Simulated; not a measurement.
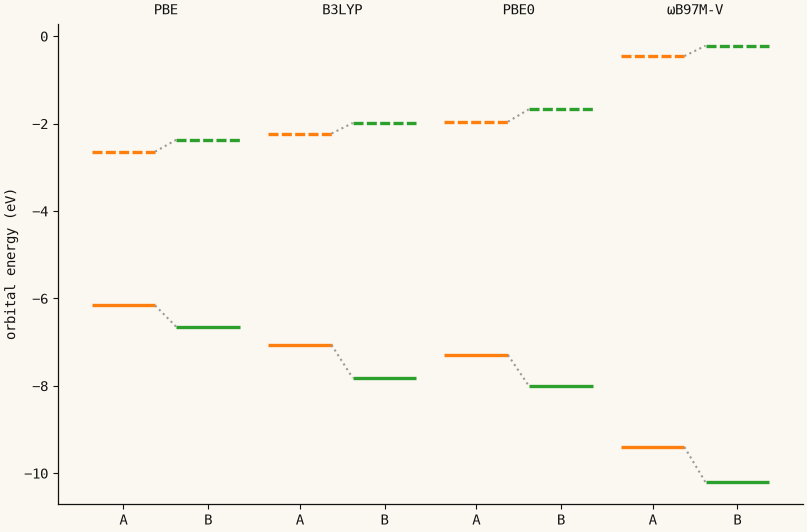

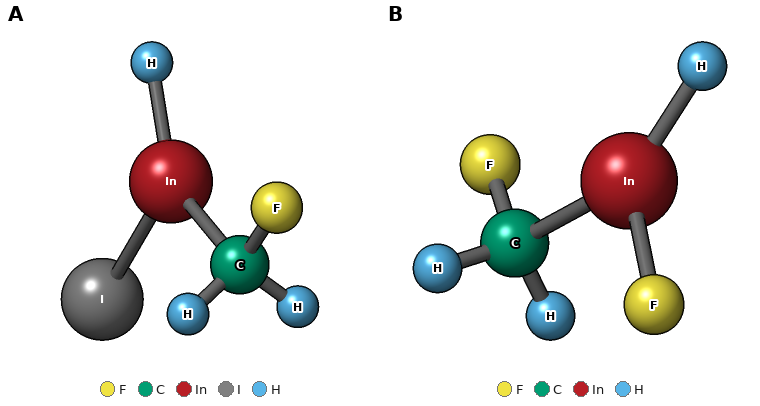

One change: A, CH₃FIIn (SMILES F[CH2][InH][I]), becomes B, CH₃F₂In (SMILES F[CH2][InH][F]). I on In is replaced by F. HOMO (solid) and LUMO (dashed) computed in def2-TZVPP at PBE0-D4/def2-TZVP geometries, both minima by their frequencies, gas phase.

> What does the change do to HOMO and LUMO?

PBE: the HOMO falls by 0.49 eV, the LUMO rises by 0.27 eV, and the separation goes from 3.52 to 4.28 eV. B3LYP: the HOMO falls by 0.76 eV, the LUMO rises by 0.24 eV, and the separation goes from 4.84 to 5.84 eV. PBE0: the HOMO falls by 0.72 eV, the LUMO rises by 0.29 eV, and the separation goes from 5.34 to 6.35 eV. ωB97M-V: the HOMO falls by 0.81 eV, the LUMO rises by 0.24 eV, and the separation goes from 8.95 to 9.99 eV.

> Do the functionals agree on the effect?

They agree on the direction for both levels; the HOMO shift lies between −0.81 and −0.49 eV and the LUMO shift between 0.24 and 0.29 eV, while the separations themselves differ by up to 5.7 eV between functionals.

Caveats: core potentials past krypton; spin-orbit coupling is left out, and with In and I it can shift these values; one conformer of each flexible molecule.
